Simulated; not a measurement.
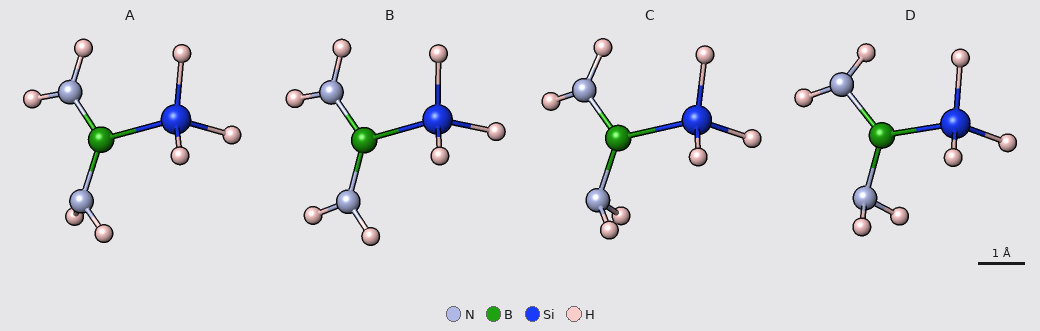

4 geometries from one relaxation of BSiN2H7, in shuffled order. Style: ball-and-stick. Shown at a tilt.

The run was meant to prepare an end point of a later path (hydrogen shift) calculation, from a guessed geometry; whether the relaxed structure still is that end point isn't judged here.

The calculation used UKS PBE0/def2-SVP. Set-up: collinear spin; force threshold 0.02 eV/Å; at most 50 steps.

### Put them in the order of the run, from the start to the converged end.

D, C, A, B. They are steps 0, 3, 6, 12, at +170.7 kJ/mol, +60.9 kJ/mol, +18.8 kJ/mol relative to the last. The atom that moves furthest after the best rigid fit is an H atom (1.47 Å). By element the largest moves are H 1.47 Å, N 0.47 Å, B 0.14 Å, Si 0.10 Å. Some distances before and after: H–Si 1.385 → 1.502 Å, H–N 1.103 → 1.009 Å, B–N 1.501 → 1.414 Å, B–Si 1.961 → 2.035 Å. Bond angles that change, for instance: B–N–H 107.2° → 123.1°, B–N–H 108.5° → 122.8°, B–N–H 109.7° → 123.7°. After 11 accepted moves (12 points after the start) the energy has fallen by 170.7 kJ/mol. Largest force component: 2.9 eV/Å at the start, 0.011 eV/Å at the end. The line search rejected the trial step at point 10 of the run, counted from 0. The run took 35 s on 2 threads of Arm Neoverse V2 (shared host), peak memory 0.25 GiB.
